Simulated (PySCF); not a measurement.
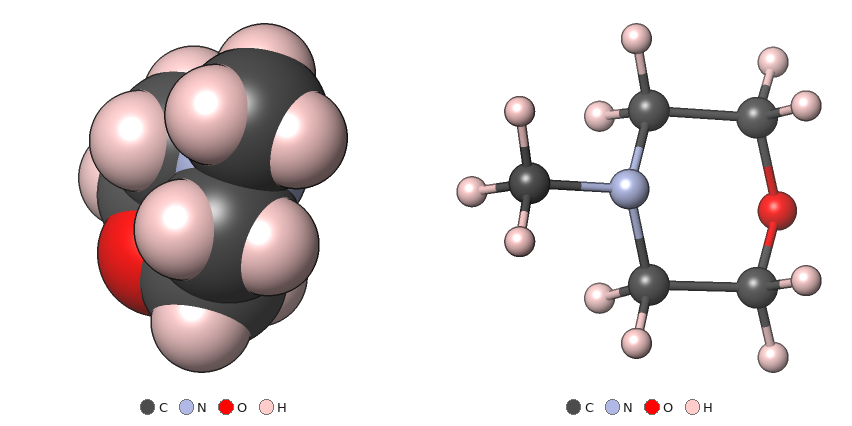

Two views of one molecule.

The geometry was computed by an optimisation with GFN2-xTB. No frequency run is at hand to confirm it as a minimum.

**Which formula does it have?**

C₅H₁₁NO, 18 atoms: 5 carbon, 11 hydrogen, 1 nitrogen and 1 oxygen.

**Write the SMILES.**

CN1CCOCC1

**Name some functional groups or characteristic bonds that it holds.**

Among them: ether, tertiary amine.

The parts below concern this one geometry. Atoms keep their numbers from picture to picture.

## Symmetry

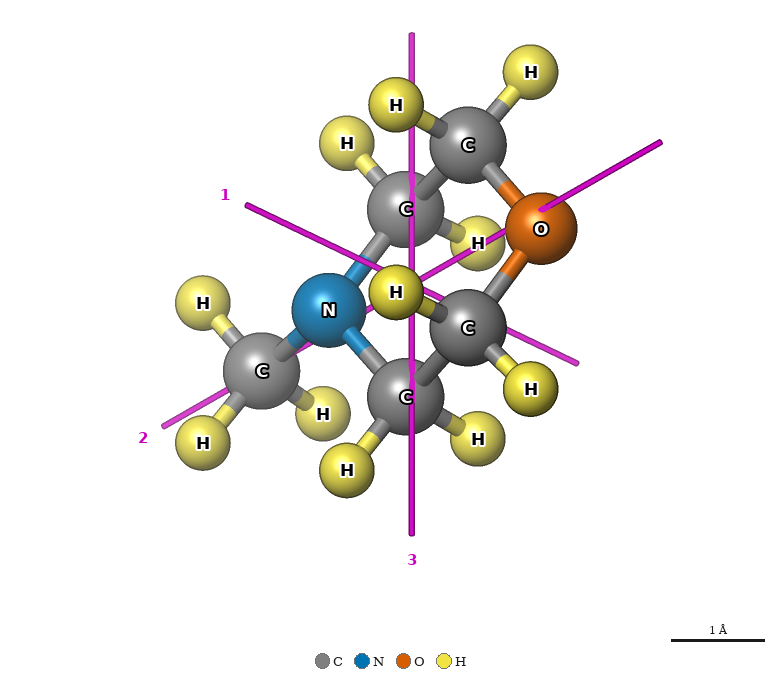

The three principal axes of inertia are drawn and numbered. Distant atoms are faded towards the background colour. No frequency run is at hand to confirm it as a minimum. Masses are those of the most abundant isotopes; constants are for the rigid equilibrium geometry.

**Which line is the a axis (least moment of inertia), which b and which c?**

a is line 2, b is line 3, c is line 1; the moments are 103, 215, 292 u Å².

**What kind of rotor is it, and what are its rotational constants in GHz?**

An asymmetric top (Cs): A = 4.89, B = 2.35, C = 1.73 GHz. Ray's parameter κ is −0.61, nearer the prolate limit.

## Spin–spin coupling

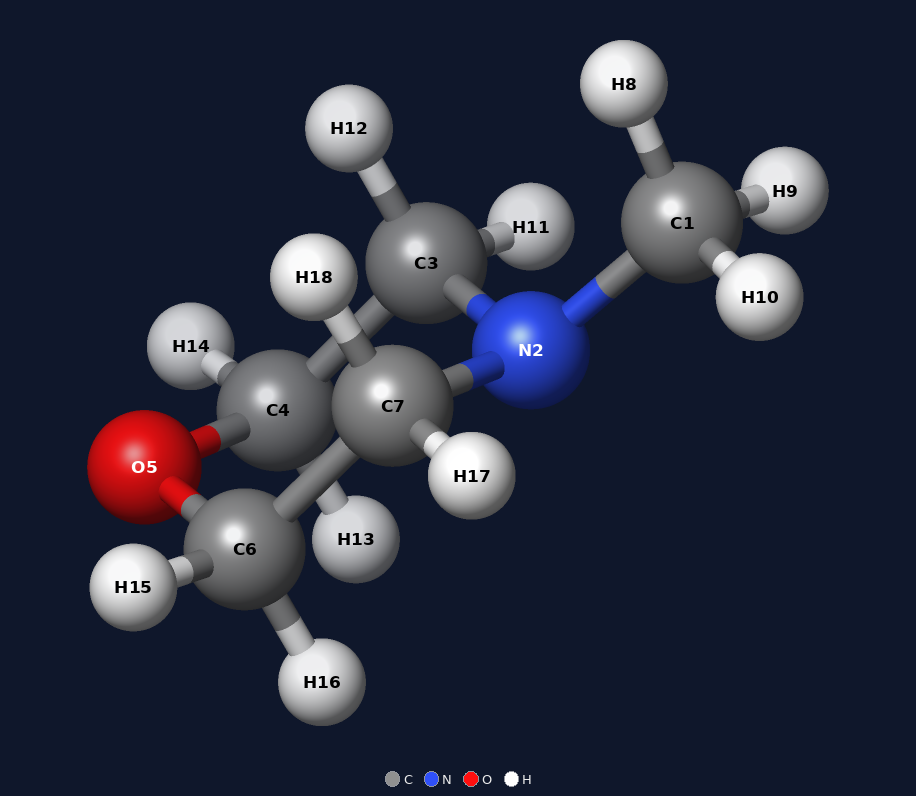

No frequency run is at hand to confirm it as a minimum. Method: B3LYP/pcJ-1 indirect spin-spin coupling, non-relativistic, gas phase (PySCF 2.14.0). Isotopes: 13C, 1H, 15N, 17O.

Give the spin–spin coupling constants of these pairs, with the number of bonds between them: N2/C3, N2/C7, N2/H9, N2/C6, N2/H17, N2/H13, N2/H16.

```json
{"pair": "N2, C3", "bonds apart": "1", "J (Hz)": "−3.1"}
{"pair": "N2, C7", "bonds apart": "1", "J (Hz)": "−3.1"}
{"pair": "N2, H9", "bonds apart": "2", "J (Hz)": "−2.0"}
{"pair": "N2, C6", "bonds apart": "2", "J (Hz)": "−1.1"}
{"pair": "N2, H17", "bonds apart": "2", "J (Hz)": "−1.2"}
{"pair": "N2, H13", "bonds apart": "3", "J (Hz)": "−1.5"}
{"pair": "N2, H16", "bonds apart": "3", "J (Hz)": "−1.5"}
```

## Electronic properties

No frequency run is at hand to confirm it as a minimum. Method: B3LYP/pcJ-1, gas phase (PySCF 2.14.0).

Computed properties:

- dipole moment: 1.38 D
- HOMO energy (Kohn–Sham orbital): −6.11 eV
- LUMO energy (Kohn–Sham orbital): 1.29 eV
- HOMO–LUMO gap: 7.40 eV

## Quadrupole coupling

No frequency run is at hand to confirm it as a minimum. Electric field gradients from the ground-state density, B3LYP/pcJ-1 (PySCF 2.14.0), non-relativistic apart from any core potentials.

Give the largest field-gradient component, the quadrupole coupling constant and the asymmetry for 14N at N2 (Q = 20.44 mb), 17O at O5 (Q = −25.6 mb).

```
atom  V_zz (a.u.)  e²qQ/h (MHz)     η
  N2       −1.245         −5.98  0.02
  O5       −1.956         11.76  0.95
```

The B3LYP/pcJ-1 indirect spin-spin coupling run behind this (18 atoms in its input) took 84 s of wall time on one thread (processor not recorded).
